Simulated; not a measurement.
## Run report: GeH₄ClOF, nudged elastic band

System: GeH₄ClOF.
Method: RKS PBE/def2-SVP.

One setting was made poor on purpose. It belongs to a series of runs on one base structure; here: band between the two ends.

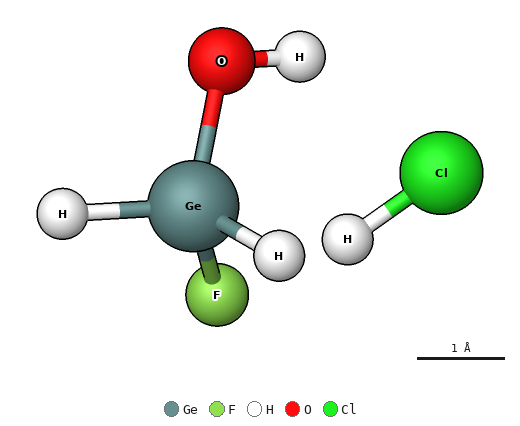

*The input geometry (ball-and-stick view, seen at a tilt). Sticks mark near contacts.*

Bond lengths as drawn: Cl–H 1.32 Å, F–Ge 1.80 Å, Ge–H 1.54 to 1.55 Å, Ge–O 1.77 Å and H–O 0.98 Å.

### Results in brief

```tsv
quantity	value
outcome	converged
highest image above the start	0.268 eV
highest image above the end	0.113 eV
hardware	2 threads of Arm Neoverse V2, 24 GiB of memory available, shared host
wall time	3 min (CPU time 5.9 min)
peak memory	0.14 GiB
```

### Notes

A deliberately poor setting: few images. Whether the highest image is a saddle point, and of what order, was not checked.

### The input
```yaml
crystal:
  periodic: [false, false, false]
  atoms:
    - { symbol: Ge, position_ang: [-0.120768, 0.234685, -0.120719] }
    - { symbol: F, position_ang: [0.199909, 0.16697, 1.649524] }
    - { symbol: H, position_ang: [1.290783, 0.211856, -0.753416] }
    - { symbol: H, position_ang: [-0.992011, 1.480768, -0.359564] }
    - { symbol: O, position_ang: [-1.123911, -1.179794, -0.489863] }
    - { symbol: H, position_ang: [-0.676938, -1.99276, -0.164363] }
    - { symbol: Cl, position_ang: [0.844918, -2.784795, 1.602024] }
    - { symbol: H, position_ang: [0.595718, -1.52993, 1.937177] }
basis:
  gaussian: { orbitals: def2-SVP }
hamiltonian:
  xc: pbe
neb:
  order_check: false
  images: 3
  f_tol: 0.03
  max_iterations: 60
  climbing: false
  final_atoms:
    - { symbol: Ge, position_ang: [0.27901063, -0.34475564, -0.28879836] }
    - { symbol: F, position_ang: [-0.58716711, -0.23964545, 2.73012493] }
    - { symbol: H, position_ang: [1.09151452, -0.3085299, -1.60897528] }
    - { symbol: H, position_ang: [-0.01054524, 0.99853524, 0.39110683] }
    - { symbol: O, position_ang: [-1.28749627, -1.1648284, -0.5140487] }
    - { symbol: H, position_ang: [-1.18449104, -1.99062781, -1.02439269] }
    - { symbol: Cl, position_ang: [1.55927759, -1.55172332, 1.07086338] }
    - { symbol: H, position_ang: [0.15759692, -0.79142472, 2.54491989] }
  initial_path:
    images:
      - { positions_ang: [[-0.120768, 0.234685, -0.120719], [0.199909, 0.16697, 1.649524], [1.290783, 0.211856, -0.753416], [-0.992011, 1.480768, -0.359564], [-1.123911, -1.179794, -0.489863], [-0.676938, -1.99276, -0.164363], [0.844918, -2.784795, 1.602024], [0.595718, -1.52993, 1.937177]] }
      - { positions_ang: [[-0.07088824, 0.12007696, -0.05549253], [0.11646546, 0.07233504, 1.84417439], [1.3584779, 0.12333286, -0.64912359], [-0.88761671, 1.37335262, -0.41435762], [-0.9862175, -1.31148395, -0.53379168], [-0.97618254, -1.95951583, 0.01770944], [0.9075233, -2.48767026, 1.17513442], [0.55613834, -1.32342744, 1.91654717]] }
      - { positions_ang: [[-0.02100848, 0.00546892, 0.00973394], [0.03302192, -0.02229993, 2.03882478], [1.42617279, 0.03480972, -0.54483119], [-0.78322241, 1.26593724, -0.46915123], [-0.84852401, -1.4431739, -0.57772036], [-1.27542708, -1.92627165, 0.19978188], [0.97012859, -2.19054552, 0.74824483], [0.51655867, -1.11692488, 1.89591735]] }
      - { positions_ang: [[0.12900108, -0.16964336, -0.13953221], [-0.2770726, -0.13097269, 2.38447485], [1.25884366, -0.13686009, -1.07690323], [-0.39688382, 1.13223624, -0.0390222], [-1.06801014, -1.30400115, -0.54588453], [-1.22995906, -1.95844973, -0.4123054], [1.26470309, -1.87113442, 0.90955411], [0.3370778, -0.9541748, 2.22041862]] }
      - { positions_ang: [[0.27901063, -0.34475564, -0.28879836], [-0.58716711, -0.23964545, 2.73012493], [1.09151452, -0.3085299, -1.60897528], [-0.01054524, 0.99853524, 0.39110683], [-1.28749627, -1.1648284, -0.5140487], [-1.18449104, -1.99062781, -1.02439269], [1.55927759, -1.55172332, 1.07086338], [0.15759692, -0.79142472, 2.54491989]] }
```

Command:
```bash
dft run input.yaml --threads 2 --pin off --max-ram 3072MiB --backend cpu --events-out ev --progress --plain --runs-dir out
```

### What the program printed
```
Engine: dft, aarch64-unknown-linux-gnu
Functional definition: PBE
  parameter kappa = 0.804
  parameter beta = 0.06672455060314922
  exchange = pbe_x(kappa = kappa, mu = beta*pi^2/3)
  correlation = pbe_c(beta = beta)
1069 factors; their error is unknown
mean field evaluation 1: about -73831.5570 eV, gradient 6.4e1 eV
mean field evaluation 2: about -73780.7594 eV, gradient 1.6e2 eV
mean field evaluation 4: about -73837.7941 eV, gradient 1.8e1 eV
mean field evaluation 8: about -73838.2955 eV, gradient 2.7e-1 eV
mean field evaluation 16: about -73838.2345 eV, gradient 6.2e-5 eV
mean field -73838.23451448 eV, -2713.5050690541 hartree, gradient 6.2e-5 eV, S^2 0.000000; 0 other end points of the search recorded, 0 dependent functions left out
the calculation of the forces begins
reference -73838.23454637 eV, -2713.5050702262 hartree; 35, 35 occupied and 63, 63 virtual orbitals, 1069 factors
1069 factors; their error is unknown
mean field evaluation 32: about -73838.0794 eV, gradient 3.4e-4 eV
mean field -73838.07942162 eV, -2713.4993694969 hartree, gradient 7.3e-5 eV, S^2 0.000000; 0 other end points of the search recorded, 0 dependent functions left out
[... from here on the field's lines of each further geometry are left out, up to the last ...]
NEB iter   1: max|band force component| = 4.072e1 eV/Å  barrier→ = 5.7669 eV  barrier← = 5.6118 eV  Δτ_max = 0.1972 Å  (132 SCF iters)
NEB iter   2: max|band force component| = 2.822e0 eV/Å  barrier→ = 1.8555 eV  barrier← = 1.7004 eV  Δτ_max = 0.2000 Å  (97 SCF iters)
NEB iter   3: max|band force component| = 1.926e0 eV/Å  barrier→ = 1.3566 eV  barrier← = 1.2015 eV  Δτ_max = 0.1995 Å  (89 SCF iters)
NEB iter   4: max|band force component| = 9.923e-1 eV/Å  barrier→ = 1.0193 eV  barrier← = 0.8642 eV  Δτ_max = 0.2000 Å  (90 SCF iters)
NEB iter   5: max|band force component| = 2.380e0 eV/Å  barrier→ = 1.0012 eV  barrier← = 0.8461 eV  Δτ_max = 0.1000 Å  (87 SCF iters)
NEB iter   6: max|band force component| = 6.235e-1 eV/Å  barrier→ = 0.8465 eV  barrier← = 0.6914 eV  Δτ_max = 0.1964 Å  (78 SCF iters)
NEB iter   7: max|band force component| = 7.517e-1 eV/Å  barrier→ = 0.7707 eV  barrier← = 0.6156 eV  Δτ_max = 0.0998 Å  (88 SCF iters)
NEB iter   8: max|band force component| = 3.260e-1 eV/Å  barrier→ = 0.7500 eV  barrier← = 0.5949 eV  Δτ_max = 0.1964 Å  (78 SCF iters)
NEB iter   9: max|band force component| = 5.759e-1 eV/Å  barrier→ = 0.7576 eV  barrier← = 0.6025 eV  Δτ_max = 0.0974 Å  (83 SCF iters)
NEB iter  10: max|band force component| = 3.322e-1 eV/Å  barrier→ = 0.6884 eV  barrier← = 0.5333 eV  Δτ_max = 0.0994 Å  (81 SCF iters)
NEB iter  11: max|band force component| = 2.747e-1 eV/Å  barrier→ = 0.6293 eV  barrier← = 0.4742 eV  Δτ_max = 0.0996 Å  (82 SCF iters)
NEB iter  12: max|band force component| = 2.749e-1 eV/Å  barrier→ = 0.5667 eV  barrier← = 0.4116 eV  Δτ_max = 0.0994 Å  (81 SCF iters)
NEB iter  13: max|band force component| = 1.576e-1 eV/Å  barrier→ = 0.5230 eV  barrier← = 0.3679 eV  Δτ_max = 0.0995 Å  (82 SCF iters)
NEB iter  14: max|band force component| = 1.850e-1 eV/Å  barrier→ = 0.5457 eV  barrier← = 0.3906 eV  Δτ_max = 0.0498 Å  (83 SCF iters)
NEB iter  15: max|band force component| = 1.095e-1 eV/Å  barrier→ = 0.5577 eV  barrier← = 0.4026 eV  Δτ_max = 0.0499 Å  (80 SCF iters)
NEB iter  16: max|band force component| = 8.186e-2 eV/Å  barrier→ = 0.5639 eV  barrier← = 0.4089 eV  Δτ_max = 0.0498 Å  (80 SCF iters)
NEB iter  17: max|band force component| = 8.214e-2 eV/Å  barrier→ = 0.5749 eV  barrier← = 0.4198 eV  Δτ_max = 0.0250 Å  (81 SCF iters)
NEB iter  18: max|band force component| = 7.674e-2 eV/Å  barrier→ = 0.5822 eV  barrier← = 0.4271 eV  Δτ_max = 0.0250 Å  (80 SCF iters)
NEB iter  19: max|band force component| = 8.475e-2 eV/Å  barrier→ = 0.5914 eV  barrier← = 0.4363 eV  Δτ_max = 0.0499 Å  (80 SCF iters)
NEB iter  20: max|band force component| = 8.183e-2 eV/Å  barrier→ = 0.6080 eV  barrier← = 0.4529 eV  Δτ_max = 0.0499 Å  (80 SCF iters)
NEB iter  21: max|band force component| = 7.598e-2 eV/Å  barrier→ = 0.6261 eV  barrier← = 0.4710 eV  Δτ_max = 0.0499 Å  (81 SCF iters)
NEB iter  22: max|band force component| = 7.992e-2 eV/Å  barrier→ = 0.6461 eV  barrier← = 0.4910 eV  Δτ_max = 0.0498 Å  (78 SCF iters)
NEB iter  23: max|band force component| = 7.246e-2 eV/Å  barrier→ = 0.6653 eV  barrier← = 0.5102 eV  Δτ_max = 0.0500 Å  (77 SCF iters)
NEB iter  24: max|band force component| = 7.615e-2 eV/Å  barrier→ = 0.6863 eV  barrier← = 0.5312 eV  Δτ_max = 0.1000 Å  (77 SCF iters)
NEB iter  25: max|band force component| = 8.372e-2 eV/Å  barrier→ = 0.7264 eV  barrier← = 0.5713 eV  Δτ_max = 0.0998 Å  (80 SCF iters)
NEB iter  26: max|band force component| = 7.054e-2 eV/Å  barrier→ = 0.7535 eV  barrier← = 0.5984 eV  Δτ_max = 0.0998 Å  (80 SCF iters)
NEB iter  27: max|band force component| = 9.117e-2 eV/Å  barrier→ = 0.7703 eV  barrier← = 0.6153 eV  Δτ_max = 0.0498 Å  (78 SCF iters)
NEB iter  28: max|band force component| = 8.964e-2 eV/Å  barrier→ = 0.7700 eV  barrier← = 0.6149 eV  Δτ_max = 0.0499 Å  (71 SCF iters)
NEB iter  29: max|band force component| = 1.005e-1 eV/Å  barrier→ = 0.7661 eV  barrier← = 0.6110 eV  Δτ_max = 0.0499 Å  (74 SCF iters)
NEB iter  30: max|band force component| = 1.100e-1 eV/Å  barrier→ = 0.7561 eV  barrier← = 0.6010 eV  Δτ_max = 0.0499 Å  (74 SCF iters)
NEB iter  31: max|band force component| = 1.407e-1 eV/Å  barrier→ = 0.7346 eV  barrier← = 0.5795 eV  Δτ_max = 0.0491 Å  (76 SCF iters)
NEB iter  32: max|band force component| = 1.696e-1 eV/Å  barrier→ = 0.7060 eV  barrier← = 0.5509 eV  Δτ_max = 0.0491 Å  (74 SCF iters)
NEB iter  33: max|band force component| = 1.858e-1 eV/Å  barrier→ = 0.6699 eV  barrier← = 0.5148 eV  Δτ_max = 0.0498 Å  (77 SCF iters)
NEB iter  34: max|band force component| = 1.845e-1 eV/Å  barrier→ = 0.6287 eV  barrier← = 0.4736 eV  Δτ_max = 0.0498 Å  (75 SCF iters)
NEB iter  35: max|band force component| = 2.093e-1 eV/Å  barrier→ = 0.5828 eV  barrier← = 0.4277 eV  Δτ_max = 0.0498 Å  (75 SCF iters)
NEB iter  36: max|band force component| = 2.246e-1 eV/Å  barrier→ = 0.5385 eV  barrier← = 0.3834 eV  Δτ_max = 0.0498 Å  (74 SCF iters)
NEB iter  37: max|band force component| = 2.194e-1 eV/Å  barrier→ = 0.4948 eV  barrier← = 0.3397 eV  Δτ_max = 0.0988 Å  (77 SCF iters)
NEB iter  38: max|band force component| = 2.264e-1 eV/Å  barrier→ = 0.4222 eV  barrier← = 0.2671 eV  Δτ_max = 0.1961 Å  (78 SCF iters)
NEB iter  39: max|band force component| = 1.975e-1 eV/Å  barrier→ = 0.2763 eV  barrier← = 0.1212 eV  Δτ_max = 0.0686 Å  (83 SCF iters)
NEB iter  40: max|band force component| = 1.308e-1 eV/Å  barrier→ = 0.2484 eV  barrier← = 0.0933 eV  Δτ_max = 0.0497 Å  (78 SCF iters)
NEB iter  41: max|band force component| = 5.263e-2 eV/Å  barrier→ = 0.2550 eV  barrier← = 0.0999 eV  Δτ_max = 0.0460 Å  (79 SCF iters)
NEB iter  42: max|band force component| = 4.781e-2 eV/Å  barrier→ = 0.2657 eV  barrier← = 0.1106 eV  Δτ_max = 0.0094 Å  (77 SCF iters)
NEB iter  43: max|band force component| = 3.397e-2 eV/Å  barrier→ = 0.2667 eV  barrier← = 0.1116 eV  Δτ_max = 0.0069 Å  (80 SCF iters)
the calculation of the forces begins
reference -73838.04953234 eV, -2713.4982710858 hartree; 35, 35 occupied and 63, 63 virtual orbitals, 1069 factors
1069 factors; their error is unknown
mean field evaluation 896: about -73831.2289 eV, gradient 6.4e1 eV
mean field -73837.96647619 eV, -2713.4952188286 hartree, gradient 4.8e-5 eV, S^2 0.000000; 1 other end points of the search recorded, 0 dependent functions left out
the calculation of the forces begins
reference -73837.96650888 eV, -2713.4952200301 hartree; 35, 35 occupied and 63, 63 virtual orbitals, 1069 factors
NEB iter  44: max|band force component| = 1.877e-2 eV/Å  barrier→ = 0.2680 eV  barrier← = 0.1129 eV  Δτ_max = 0.0000 Å  (158 SCF iters)
```

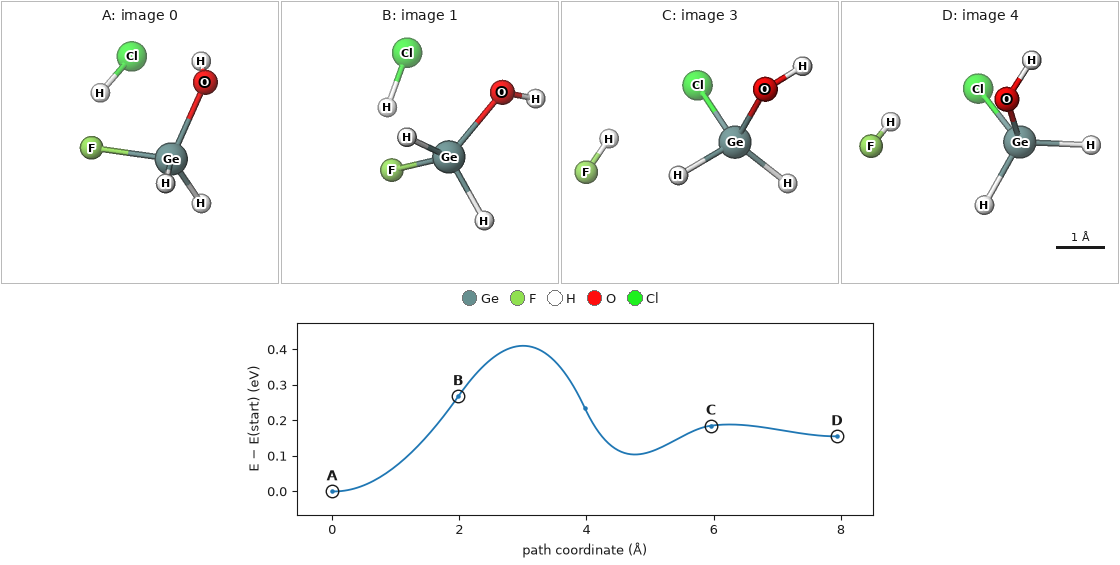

*Images of the last band (counted from 0; ball-and-stick, seen at a tilt) above the energy along the path; the line is a cubic interpolation that uses the forces.*

The highest image is number 1, 0.268 eV above the start and 0.113 eV above the end; the end lies 0.155 eV above the start. The path is 7.94 Å long. The band converged in 44 iterations.

```
Total energy: -73837.96650888 eV, -2713.4952200301 hartree
Atom 0 at    -0.120649     0.125459    -0.148901 Å, force     0.022385     0.124849    -0.051748 eV/Å
Atom 1 at     1.038419     0.064310     1.235830 Å, force    -0.096530    -0.065656    -0.132307 eV/Å
Atom 2 at     0.872994     0.450323    -1.281433 Å, force    -0.024756     0.112474    -0.117954 eV/Å
Atom 3 at    -1.190504     1.105862     0.346062 Å, force    -0.013780     0.096203    -0.077573 eV/Å
Atom 4 at    -1.054788    -1.338427    -0.531156 Å, force     0.086171     0.009968     0.114048 eV/Å
Atom 5 at    -0.537502    -2.053213    -0.948478 Å, force     0.067139     0.021334     0.104976 eV/Å
Atom 6 at     0.240020    -2.464967     2.444225 Å, force     0.056002    -0.103337     0.159415 eV/Å
Atom 7 at     0.769710    -1.282346     2.184651 Å, force    -0.096630    -0.195835     0.001143 eV/Å
Dipole moment:     0.072463     0.324497    -0.623461 e Å
this run last wrote the band of iteration 44 to [file]
```

### The last band as extended XYZ (Å, eV, eV/Å)
```
8
Properties=species:S:1:pos:R:3:forces:R:3 image=0 energy=-73838.23451
Ge   -0.1208    0.2347   -0.1207    0.0033   0.0018  -0.0003
F     0.1999    0.1670    1.6495    0.0053  -0.0024  -0.0033
H     1.2908    0.2119   -0.7534   -0.0023   0.0030   0.0020
H    -0.9920    1.4808   -0.3596   -0.0046   0.0007  -0.0002
O    -1.1239   -1.1798   -0.4899    0.0036   0.0087   0.0010
H    -0.6769   -1.9928   -0.1644    0.0000  -0.0153  -0.0003
Cl    0.8449   -2.7848    1.6020   -0.0046  -0.0043  -0.0019
H     0.5957   -1.5299    1.9372   -0.0007   0.0078   0.0029
8
Properties=species:S:1:pos:R:3:forces:R:3 image=1 energy=-73837.96648
Ge   -0.1206    0.1255   -0.1489    0.0224   0.1248  -0.0517
F     1.0384    0.0643    1.2358   -0.0965  -0.0657  -0.1323
H     0.8730    0.4503   -1.2814   -0.0248   0.1125  -0.1180
H    -1.1905    1.1059    0.3461   -0.0138   0.0962  -0.0776
O    -1.0548   -1.3384   -0.5312    0.0862   0.0100   0.1140
H    -0.5375   -2.0532   -0.9485    0.0671   0.0213   0.1050
Cl    0.2400   -2.4650    2.4442    0.0560  -0.1033   0.1594
H     0.7697   -1.2823    2.1847   -0.0966  -0.1958   0.0011
8
Properties=species:S:1:pos:R:3:forces:R:3 image=2 energy=-73837.99855
Ge   -0.2540   -0.4367    0.0472   -0.0254  -0.1793   0.0599
F     1.1677    0.4545    1.9896    0.0828   0.0978   0.2059
H     1.0537    0.0514   -0.6265    0.0390  -0.1652   0.1779
H    -1.2468    0.6327    0.5383    0.0238  -0.1133   0.0803
O    -1.1769   -1.4120   -1.1298   -0.0885  -0.0091  -0.1633
H    -0.6196   -2.1627   -1.4095   -0.0979  -0.0415  -0.1202
Cl    0.0961   -2.0634    1.6307   -0.0432   0.1454  -0.2527
H     0.9975   -0.4567    2.2608    0.1096   0.2651   0.0122
8
Properties=species:S:1:pos:R:3:forces:R:3 image=3 energy=-73838.04950
Ge    0.0122   -0.5327   -0.2293   -0.0078   0.0012   0.0050
F     0.3325    0.5001    2.9341    0.0118  -0.0022  -0.0143
H     1.1565   -0.1609   -1.2050   -0.0016   0.0050   0.0107
H    -0.6325    0.5843    0.5979   -0.0110  -0.0002  -0.0004
O    -1.3354   -1.3606   -1.0578    0.0112  -0.0007  -0.0024
H    -1.0261   -2.0836   -1.6354    0.0049   0.0010   0.0015
Cl    0.9463   -1.9556    1.1987   -0.0132  -0.0022   0.0060
H     0.5642   -0.3840    2.6975    0.0058  -0.0017  -0.0062
8
Properties=species:S:1:pos:R:3:forces:R:3 image=4 energy=-73838.07942
Ge    0.2790   -0.3448   -0.2888   -0.0156   0.0101   0.0042
F    -0.5872   -0.2396    2.7301    0.0053   0.0008   0.0104
H     1.0915   -0.3085   -1.6090    0.0045  -0.0061   0.0053
H    -0.0105    0.9985    0.3911    0.0016  -0.0063  -0.0023
O    -1.2875   -1.1648   -0.5140    0.0200  -0.0104  -0.0099
H    -1.1845   -1.9906   -1.0244   -0.0084   0.0097   0.0102
Cl    1.5593   -1.5517    1.0709    0.0016   0.0031  -0.0067
H     0.1576   -0.7914    2.5449   -0.0090  -0.0009  -0.0114
```
